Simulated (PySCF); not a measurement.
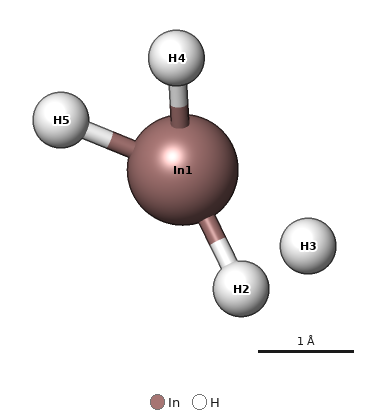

*The input geometry (ball-and-stick view, seen at a tilt; atoms are numbered from 1 in the order of the input). Sticks mark near contacts.*

## Single-point calculation, with input and output: InH4 (charge −1)

InH4, charge −1, computed with CCSDT(Q)/STO-3G, RHF (PySCF 2.14.0).

A bond length was changed on purpose from its optimised value.

### Output
```
converged SCF energy = -5684.79911373291
_make_eris_incore_RCCSDT

WARN: A large `blksize` is being used, which may cause large memory consumption
      for storing contraction intermediates. If memory is sufficient, consider using
      `pyscf.cc.rccsdt_highm.RCCSDT` instead.

RCCSDT converged
E(RCCSDT) = -5684.896014279102   E_corr = -0.09690054619103761
E_corr(same-spin) = -0.00453490576410601
E_corr(oppo-spin) = -0.0923656404269316
_make_eris_incore_RCCSDT
E(CCSDT(Q)) = -5684.896114421
```

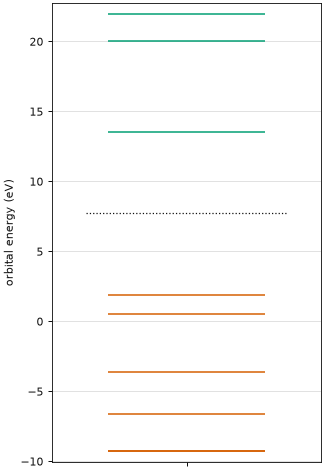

*Orbital energies near the frontier (SCF reference); the dotted line parts filled from empty levels, and levels within 0.02 eV of each other stand side by side.*

Highest filled 1.91 eV, lowest empty 13.55 eV, 11.64 eV apart.

The run was set up as follows.

### The input (calc.py)
```python
from pyscf import gto, scf, cc

molecule = gto.Mole()
molecule.atom = [
    ('In', (-1.120327, 0.013935, -0.050094)),
    ('H', (-0.559697, -0.017355, 1.234496)),
    ('H', (1.400460, -0.017420, 0.062620)),
    ('H', (-2.092357, 0.779505, -0.709294)),
    ('H', (-2.109387, -0.702925, -0.738114)),
]
molecule.charge = -1
molecule.max_memory = 1860
molecule.basis = 'sto-3g'
molecule.verbose = 3
molecule.build()

mf = scf.RHF(molecule)
mf.conv_tol = 1e-10
mf.kernel()
if not mf.converged:
    mf = mf.newton().run(mf.mo_coeff, mf.mo_occ)

mycc = cc.CCSDT(mf, frozen=18)
mycc.kernel()
e_bracket, e_q = mycc.ccsdt_q()
etot = mycc.e_tot + e_q
print('E(%s) = %.9f' % ('CCSDT(Q)', etot))
```

Launched with:
```bash
OMP_NUM_THREADS=1 python calc.py
```

### Results in brief

| quantity | value |
| --- | --- |
| outcome | converged |
| total energy | −5684.896114 hartree |
| SCF energy | −5684.799114 hartree |
| correlation energy | −0.097001 hartree |
| basis functions | 31 |
| T1 diagnostic | 0.025 |
| HOMO of the SCF reference | 1.91 eV |
| LUMO of the SCF reference | 13.55 eV |
| hardware | 1 thread of Intel Xeon (Sapphire Rapids), 16 GiB of memory available, shared host |
| wall time | 2.3 s |
| peak memory | 0.11 GiB |

### Remarks

Also noted for this run: dipole of an ion depends on the origin; large T1 diagnostic; no relativistic term for heavy atoms.
